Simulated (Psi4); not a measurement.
**BHLYP/cc-pVDZ run of C2H6Si (SMILES CC[SiH])**

Aim: the energy change on altering one bond length of C2H6Si at BHLYP/cc-pVDZ, from 2 runs. 

The results are computed with Psi4 1.11.

## (1) Starting point

The species is C2H6Si (9 atoms), meant as a singlet with charge 0. SMILES: `CC[SiH]`. Geometry: relaxed at PBE0-D4/def2-TZVP. This is one conformer, not always the lowest.

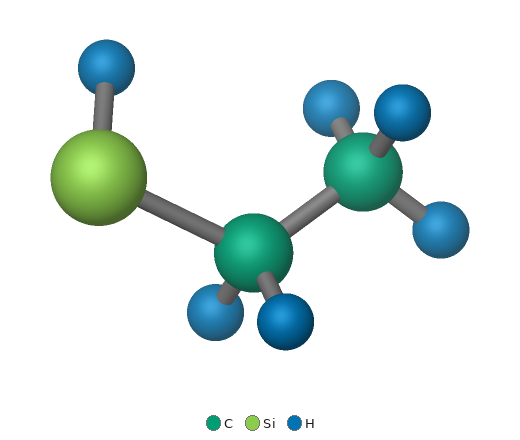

The structure, seen from a chosen angle (carbon teal, silicon green, hydrogen blue).

## (2) Energy and forces at BHLYP/cc-pVDZ

calc.py reads:

```python
import psi4

psi4.set_memory(2200000000)
psi4.set_num_threads(1)
psi4.set_output_file('output.dat', False)

m = psi4.geometry("""
0 1
C     -1.12174143     0.93654827    -1.06334889
C      0.80011004    -1.06542759    -0.30027748
Si     2.78753501    -0.67784476     2.64315993
H     -2.28448991     0.32711159    -2.66016747
H     -0.18519316     2.68908028    -1.62610933
H     -2.37803136     1.39140535     0.50928119
H      1.98610216    -1.63423515    -1.89785195
H     -0.19464179    -2.83024282     0.25208947
H      0.75796915     0.77592155     4.11072124
units au
symmetry c1
""")

psi4.set_options({
    'basis': 'cc-pVDZ',
    'puream': True,
    'e_convergence': 1e-09,
    'd_convergence': 1e-08,
    'scf_type': 'pk',
    'dft_radial_points': 99,
    'dft_spherical_points': 590,
})

E, wfn = psi4.gradient("bhhlyp", return_wfn=True)
psi4.oeprop(wfn, "QUADRUPOLE", "MAYER_INDICES", "DIPOLE")
print('gradient / Eh bohr^-1')
print(E.np.round(6))
print(f'energy = {wfn.energy():.10f} Eh')
for k, v in sorted(psi4.core.scalar_variables().items()):
    print(f'{k:45s} {v:18.10f}')
```

The run is started by

```bash
$ python calc.py
```

output.dat:

```text
Psi4 1.11 release

gradient() will perform analytic gradient computation.

   => Loading Basis Set <=

    Name: CC-PVDZ
    Role: ORBITAL
    Keyword: BASIS

         ---------------------------------------------------------
                                   SCF
                              RKS Reference
                        1 Threads,   2098 MiB Core
         ---------------------------------------------------------

  ==> Geometry <==

    Molecular point group: c1
    Full point group: C1

    Geometry (in Bohr), charge = 0, multiplicity = 1:

       Center              X                  Y                   Z               Mass
    ------------   -----------------  -----------------  -----------------  -----------------
         C           -2.359349471611     1.277544058126    -2.032978537878    12.000000000000
         C           -0.437498001611    -0.724431801874    -1.269907127878    12.000000000000
         SI           1.549926968389    -0.336848971874     1.673530282122    27.976926534650
         H           -3.522097951611     0.668107378126    -3.629797117878     1.007825032230
         H           -1.422801201611     3.030076068126    -2.595738977878     1.007825032230
         H           -3.615639401611     1.732401138126    -0.460348457878     1.007825032230
         H            0.748494118389    -1.293239361874    -2.867481597878     1.007825032230
         H           -1.432249831611    -2.489247031874    -0.717540177878     1.007825032230
         H           -0.479638891611     1.116917338126     3.141091592122     1.007825032230

  Running in c1 symmetry.

  Rotational constants: A =      1.01408  B =      0.16833  C =      0.15381 [cm^-1]
  Rotational constants: A =  30401.27515  B =   5046.36018  C =   4611.11143 [MHz]
  Nuclear repulsion =   95.800476543848518

  Charge       = 0
  Multiplicity = 1
  Electrons    = 32
  Nalpha       = 16
  Nbeta        = 16

  ==> Algorithm <==

  SCF Algorithm Type is PK.
  DIIS enabled.
  MOM disabled.
  Fractional occupation disabled.
  Guess Type is SAD.
  Energy threshold   = 1.00e-09
  Density threshold  = 1.00e-08
  Integral threshold = 1.00e-12

  ==> Primary Basis <==

  Basis Set: CC-PVDZ
    Blend: CC-PVDZ
    Number of shells: 38
    Number of basis functions: 76
    Number of Cartesian functions: 79
    Spherical Harmonics?: true
    Max angular momentum: 2

  ==> DFT Potential <==

   => LibXC <=

    Version 7.1.2

   => Composite Functional: BHANDHLYP <=

    BHandHLYP Hyb-GGA Exchange-Correlation Functional

    Defined through Gaussian implementation.

    Deriv               =              1
    GGA                 =           TRUE
    Meta                =          FALSE

    Exchange Hybrid     =           TRUE
    MP2 Hybrid          =          FALSE

   => Exchange Functionals <=

    0.5000         Becke 88

   => Exact (HF) Exchange <=

    0.5000               HF

   => Correlation Functionals <=

    1.0000   Lee, Yang & Parr

   => LibXC Density Thresholds  <==

    XC_HYB_GGA_XC_BHANDHLYP:  1.00E-15

   => Molecular Quadrature <=

    Radial Scheme          =       TREUTLER
    Pruning Scheme         =           NONE
    Nuclear Scheme         =       TREUTLER

    Blocking Scheme        =         OCTREE
    BS radius alpha        =              1
    Pruning alpha          =              1
    Radial Points          =             99
    Spherical Points       =            590
    Total Points           =         496572
    Total Blocks           =           3538
    Max Points             =            256
    Max Functions          =             76
    Weights Tolerance      =       1.00E-15

  ==> Integral Setup <==

  Using in-core PK algorithm.
   Calculation information:
      Number of atoms:                   9
      Number of AO shells:              38
      Number of primitives:            124
      Number of atomic orbitals:        79
      Number of basis functions:        76

      Integral cutoff                 1.00e-12
      Number of threads:                 1

  Performing in-core PK
  Using 8564402 doubles for integral storage.
  We computed 274726 shell quartets total.
  Whereas there are 274911 unique shell quartets.

  ==> DiskJK: Disk-Based J/K Matrices <==

    J tasked:                  Yes
    K tasked:                  Yes
    wK tasked:                  No
    Memory [MiB]:              506
    Schwarz Cutoff:          1E-12

  Cached 100.0% of DFT collocation blocks in 1.042 [GiB].

  Minimum eigenvalue in the overlap matrix is 6.6328202788E-03.
  Reciprocal condition number of the overlap matrix is 1.1662899309E-03.
    Using symmetric orthogonalization.

  ==> Pre-Iterations <==

  SCF Guess: Superposition of Atomic Densities via on-the-fly atomic UHF (no occupation information).

   -------------------------
    Irrep   Nso     Nmo
   -------------------------
     A         76      76
   -------------------------
    Total      76      76
   -------------------------

  ==> Iterations <==

                        Total Energy        Delta E     RMS |[F,P]|

   @RKS iter SAD:  -368.56144235220034   -3.68561e+02   0.00000e+00
   @RKS iter   1:  -368.99759504239876   -4.36153e-01   7.72054e-03 DIIS/ADIIS
   @RKS iter   2:  -369.01294462555722   -1.53496e-02   7.36569e-03 DIIS/ADIIS
   @RKS iter   3:  -369.19088308697030   -1.77938e-01   4.47219e-04 DIIS/ADIIS
   @RKS iter   4:  -369.19158617047344   -7.03084e-04   1.75779e-04 DIIS/ADIIS
   @RKS iter   5:  -369.19168597500516   -9.98045e-05   4.81501e-05 DIIS
   @RKS iter   6:  -369.19169374590138   -7.77090e-06   7.86150e-06 DIIS
   @RKS iter   7:  -369.19169408364274   -3.37741e-07   1.42697e-06 DIIS
   @RKS iter   8:  -369.19169410292085   -1.92781e-08   3.30442e-07 DIIS
   @RKS iter   9:  -369.19169410469777   -1.77693e-09   9.52413e-08 DIIS
   @RKS iter  10:  -369.19169410484966   -1.51886e-10   3.29284e-08 DIIS
   @RKS iter  11:  -369.19169410486683   -1.71667e-11   7.19177e-09 DIIS
  Energy and wave function converged.

  ==> Post-Iterations <==

   Electrons on quadrature grid:
      Ntotal   =   31.9999953648 ; deviation = -4.635e-06

    Orbital Energies [Eh]
    ---------------------

    Doubly Occupied:

       1A    -67.160764     2A    -10.588332     3A    -10.582287
       4A     -5.613760     5A     -3.879546     6A     -3.873835
       7A     -3.871265     8A     -0.867170     9A     -0.718430
      10A     -0.551819    11A     -0.509379    12A     -0.468231
      13A     -0.438343    14A     -0.412039    15A     -0.348225
      16A     -0.261209

    Virtual:

      17A     -0.052124    18A      0.077693    19A      0.111642
      20A      0.139728    21A      0.154040    22A      0.158500
      23A      0.190000    24A      0.197439    25A      0.264466
      26A      0.335672    27A      0.369937    28A      0.388310
      29A      0.404320    30A      0.408369    31A      0.423873
      32A      0.441317    33A      0.493517    34A      0.527855
      35A      0.551043    36A      0.584875    37A      0.673089
      38A      0.701971    39A      0.710946    40A      0.728309
      41A      0.738055    42A      0.752385    43A      0.756123
      44A      0.786914    45A      0.829203    46A      0.928394
      47A      1.059667    48A      1.107508    49A      1.174576
      50A      1.296453    51A      1.395080    52A      1.462173
      53A      1.521699    54A      1.525435    55A      1.555780
      56A      1.662943    57A      1.687233    58A      1.712419
      59A      1.735270    60A      1.768882    61A      1.791778
      62A      1.801531    63A      1.812904    64A      1.908574
      65A      1.996869    66A      2.055356    67A      2.108739
      68A      2.142369    69A      2.239049    70A      2.322385
      71A      2.352264    72A      2.541368    73A      2.578668
      74A      2.628214    75A      2.651951    76A      2.722601

    Final Occupation by Irrep:
              A
    DOCC [    16 ]
    NA   [    16 ]
    NB   [    16 ]

  @RKS Final Energy:  -369.19169410486683

   => Energetics <=

    Nuclear Repulsion Energy =             95.8004765438485180
    One-Electron Energy =                -697.1386452347853719
    Two-Electron Energy =                 249.6606305114231645
    DFT Exchange-Correlation Energy =     -17.5141559253531085
    Empirical Dispersion Energy =           0.0000000000000000
    VV10 Nonlocal Energy =                  0.0000000000000000
    Total Energy =                       -369.1916941048668264

Computation Completed

Properties will be evaluated at   0.000000,   0.000000,   0.000000 [a0]

Properties computed using the SCF density matrix

 Multipole Moments:

 ------------------------------------------------------------------------------------
     Multipole            Electronic (a.u.)      Nuclear  (a.u.)        Total (a.u.)
 ------------------------------------------------------------------------------------

 L = 1.  Multiply by 2.5417464519 to convert [e a0] to [Debye]
 Dipole X            :          4.5096929           -4.8060404           -0.2963476
 Dipole Y            :         -1.3685929            1.3678035           -0.0007894
 Dipole Z            :          3.1769414           -3.5177048           -0.3407633
 Magnitude           :                                                    0.4515996

 ------------------------------------------------------------------------------------

	total time  =         10 seconds =       0.17 minutes

         ------------------------------------------------------------
                                   SCF GRAD
         ------------------------------------------------------------

  ==> Geometry <==

    Molecular point group: c1
    Full point group: C1

    Geometry (in Bohr), charge = 0, multiplicity = 1:

       Center              X                  Y                   Z               Mass
    ------------   -----------------  -----------------  -----------------  -----------------
         C           -2.359349471611     1.277544058126    -2.032978537878    12.000000000000
         C           -0.437498001611    -0.724431801874    -1.269907127878    12.000000000000
         SI           1.549926968389    -0.336848971874     1.673530282122    27.976926534650
         H           -3.522097951611     0.668107378126    -3.629797117878     1.007825032230
         H           -1.422801201611     3.030076068126    -2.595738977878     1.007825032230
         H           -3.615639401611     1.732401138126    -0.460348457878     1.007825032230
         H            0.748494118389    -1.293239361874    -2.867481597878     1.007825032230
         H           -1.432249831611    -2.489247031874    -0.717540177878     1.007825032230
         H           -0.479638891611     1.116917338126     3.141091592122     1.007825032230

  Nuclear repulsion =   95.800476543848518

  ==> Basis Set <==

  Basis Set: CC-PVDZ
    Blend: CC-PVDZ
    Number of shells: 38
    Number of basis functions: 76
    Number of Cartesian functions: 79
    Spherical Harmonics?: true
    Max angular momentum: 2

  ==> DirectJKGrad: Integral-Direct SCF Gradients <==

    Gradient:                    1
    J tasked:                  Yes
    K tasked:                  Yes
    wK tasked:                  No
    Integrals threads:           1
    Schwarz Cutoff:          1E-12

  ==> DFT Potential <==

   => LibXC <=

    Version 7.1.2

   => Composite Functional: BHANDHLYP <=

    BHandHLYP Hyb-GGA Exchange-Correlation Functional

    Defined through Gaussian implementation.

    Deriv               =              1
    GGA                 =           TRUE
    Meta                =          FALSE

    Exchange Hybrid     =           TRUE
    MP2 Hybrid          =          FALSE

   => Exchange Functionals <=

    0.5000         Becke 88

   => Exact (HF) Exchange <=

    0.5000               HF

   => Correlation Functionals <=

    1.0000   Lee, Yang & Parr

   => LibXC Density Thresholds  <==

    XC_HYB_GGA_XC_BHANDHLYP:  1.00E-15

   => Molecular Quadrature <=

    Radial Scheme          =       TREUTLER
    Pruning Scheme         =           NONE
    Nuclear Scheme         =       TREUTLER

    Blocking Scheme        =         OCTREE
    BS radius alpha        =              1
    Pruning alpha          =              1
    Radial Points          =             99
    Spherical Points       =            590
    Total Points           =         496572
    Total Blocks           =           3538
    Max Points             =            256
    Max Functions          =             76
    Weights Tolerance      =       1.00E-15

  -Total Gradient:
     Atom            X                  Y                   Z
    ------   -----------------  -----------------  -----------------
       1        0.000026595574     0.000194292508     0.000156158894
       2        0.001869314360     0.001903281109     0.002725004009
       3       -0.002307049320    -0.001048510392    -0.004151056659
       4        0.000512071764     0.000275461303     0.000713236450
       5       -0.000508385095    -0.001210504765     0.000470740064
       6        0.000909732647    -0.000251279467    -0.000539877489
       7       -0.000282179094    -0.000006582038     0.000993425306
       8        0.000383504447     0.000104914224     0.000316796461
       9       -0.000603769034     0.000037946701    -0.000683867456

	total time  =          6 seconds =       0.10 minutes

Properties will be evaluated at   0.000000,   0.000000,   0.000000 [a0]
OEProp: No title given, name of density matrix used for the following properties is 'SCF density'

 Multipole Moments:

 ------------------------------------------------------------------------------------
     Multipole            Electronic (a.u.)      Nuclear  (a.u.)        Total (a.u.)
 ------------------------------------------------------------------------------------

 L = 1.  Multiply by 2.5417464519 to convert [e a0] to [Debye]
 Dipole X            :          4.5096929           -4.8060404           -0.2963476
 Dipole Y            :         -1.3685929            1.3678035           -0.0007894
 Dipole Z            :          3.1769414           -3.5177048           -0.3407633
 Magnitude           :                                                    0.4515996

 L = 2.  Multiply by 1.3450342976 to convert [e a0^2] to [Debye ang]
 Quadrupole XX       :       -121.5067344           98.5234591          -22.9832753
 Quadrupole XY       :         36.0664178          -34.3592396            1.7071782
 Quadrupole XZ       :        -85.1582422           83.9434176           -1.2148246
 Quadrupole YY       :        -56.1056653           36.2753281          -19.8303372
 Quadrupole YZ       :         19.6371855          -20.0408031           -0.4036176
 Quadrupole ZZ       :       -134.4232597          112.4128252          -22.0104344
 Traceless XX        :        -17.4948480           16.1195883           -1.3752597
 Traceless YY        :         47.9062212          -46.1285427            1.7776785
 Traceless ZZ        :        -30.4113732           30.0089544           -0.4024188

 ------------------------------------------------------------------------------------

  Mayer Bond Indices:

  Irrep: 1 Size: 9 x 9

                 1                   2                   3                   4                   5

    1     0.00000000000000     1.07271655813676     0.01242668500612     0.97162884090303     0.97727391896260
    2     1.07271655813676     0.00000000000000     1.02296334655065     0.00586457977938     0.00060087888325
    3     0.01242668500612     1.02296334655065     0.00000000000000     0.01283891872912    -0.00004963492533
    4     0.97162884090303     0.00586457977938     0.01283891872912     0.00000000000000    -0.00805828689507
    5     0.97727391896260     0.00060087888325    -0.00004963492533    -0.00805828689507     0.00000000000000
    6     0.97346046949678     0.00395791286013    -0.00125040324738    -0.00733523893279    -0.00635438103788
    7     0.00056905368861     0.95152590565971     0.00249241045067    -0.00142404176393    -0.00130635777402
    8     0.00262363354354     0.90996388674458     0.06327552154527    -0.00162218242356     0.00780987128325
    9     0.00012506133078    -0.00133474930853     0.92624430873531     0.00068729250246    -0.00040614383512

                 6                   7                   8                   9

    1     0.97346046949678     0.00056905368861     0.00262363354354     0.00012506133078
    2     0.00395791286013     0.95152590565971     0.90996388674458    -0.00133474930853
    3    -0.00125040324738     0.00249241045067     0.06327552154527     0.92624430873531
    4    -0.00733523893279    -0.00142404176393    -0.00162218242356     0.00068729250246
    5    -0.00635438103788    -0.00130635777402     0.00780987128325    -0.00040614383512
    6     0.00000000000000     0.00944379182373    -0.00122377167029     0.00657068656653
    7     0.00944379182373     0.00000000000000    -0.00375231373173     0.00685282120687
    8    -0.00122377167029    -0.00375231373173     0.00000000000000    -0.00081867586691
    9     0.00657068656653     0.00685282120687    -0.00081867586691     0.00000000000000

  Atomic Valences:

 #  #
 Irrep: 1
      1:    4.010824221068224
      2:    3.966258319305921
      3:    2.038941152844436
      4:    0.972579881898644
      5:    0.969509864661667
      6:    0.977269065858824
      7:    0.964401269559901
      8:    0.976255969424152
      9:    0.937920601331393
```

Standard output:

```text
gradient / Eh bohr^-1
[[ 2.700e-05  1.940e-04  1.560e-04]
 [ 1.869e-03  1.903e-03  2.725e-03]
 [-2.307e-03 -1.049e-03 -4.151e-03]
 [ 5.120e-04  2.750e-04  7.130e-04]
 [-5.080e-04 -1.211e-03  4.710e-04]
 [ 9.100e-04 -2.510e-04 -5.400e-04]
 [-2.820e-04 -7.000e-06  9.930e-04]
 [ 3.840e-04  1.050e-04  3.170e-04]
 [-6.040e-04  3.800e-05 -6.840e-04]]
energy = -369.1916941049 Eh
CURRENT ENERGY                                   -369.1916941049
CURRENT REFERENCE ENERGY                         -369.1916941049
DD SOLVATION ENERGY                                 0.0000000000
DFT FUNCTIONAL TOTAL ENERGY                      -369.1916941049
DFT TOTAL ENERGY                                 -369.1916941049
DFT VV10 ENERGY                                     0.0000000000
DFT XC ENERGY                                     -17.5141559254
GRID ELECTRONS ALPHA                               15.9999976824
GRID ELECTRONS BETA                                15.9999976824
GRID ELECTRONS TOTAL                               31.9999953648
NUCLEAR REPULSION ENERGY                           95.8004765438
ONE-ELECTRON ENERGY                              -697.1386452348
PCM POLARIZATION ENERGY                             0.0000000000
PE ENERGY                                           0.0000000000
SCF ITERATION ENERGY                             -369.1916941049
SCF ITERATIONS                                     11.0000000000
SCF TOTAL ENERGY                                 -369.1916941049
TWO-ELECTRON ENERGY                               249.6606305114
XC GRID RADIAL POINTS                              99.0000000000
XC GRID SPHERICAL POINTS                          590.0000000000
XC GRID TOTAL POINTS                           496572.0000000000
```

Wall time 17 s (1 thread of Intel Xeon 6975P-C (Granite Rapids), shared host); peak memory 1.5 GiB.

(Part 1 of 2 ends here.)
